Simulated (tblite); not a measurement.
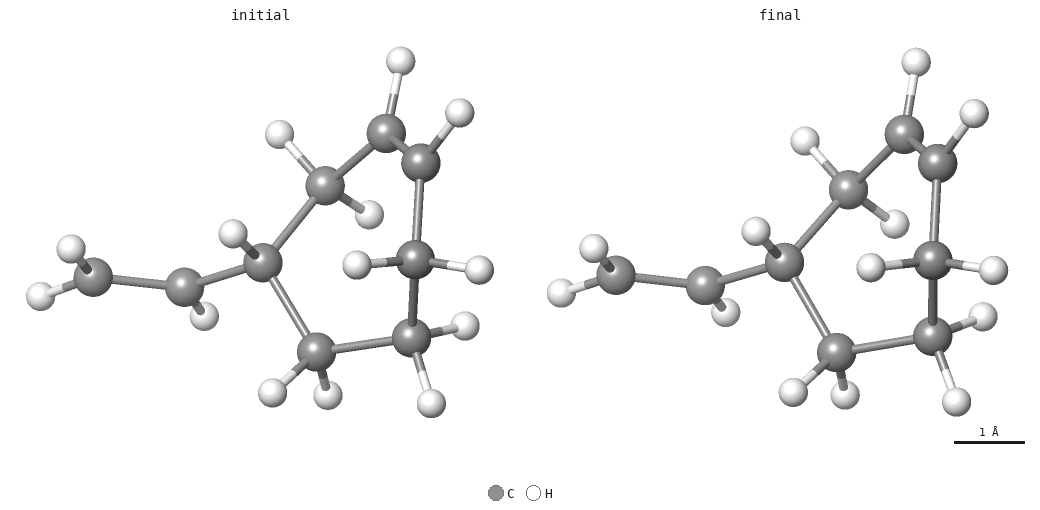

The structure of C9H14 before (left) and after (right) a relaxation, at one scale.

The picture is a ball-and-stick view, seen at a tilt.

The calculation used tblite, GFN2-xTB geometry optimisation, gas phase. 

> Summarise the run.

The largest moves after the best rigid fit, 0.17 Å, are those of H atoms. Largest moves by element: H 0.17 Å, C 0.08 Å. Some distances before and after: C–C 1.350 → 1.324 Å, C–H 1.102 → 1.083 Å, C–C 1.546 → 1.537 Å, C–H 1.084 → 1.093 Å. Among the angles between lasting bonds that change: C–C–C 116.1° → 113.0°, C–C–C 116.2° → 113.9°, H–C–H 118.3° → 116.1°. The energy falls by 10.5 kJ/mol in 57 geometry steps. Cost: 0.48 s on 1 thread of Arm Neoverse V1, on a shared host.
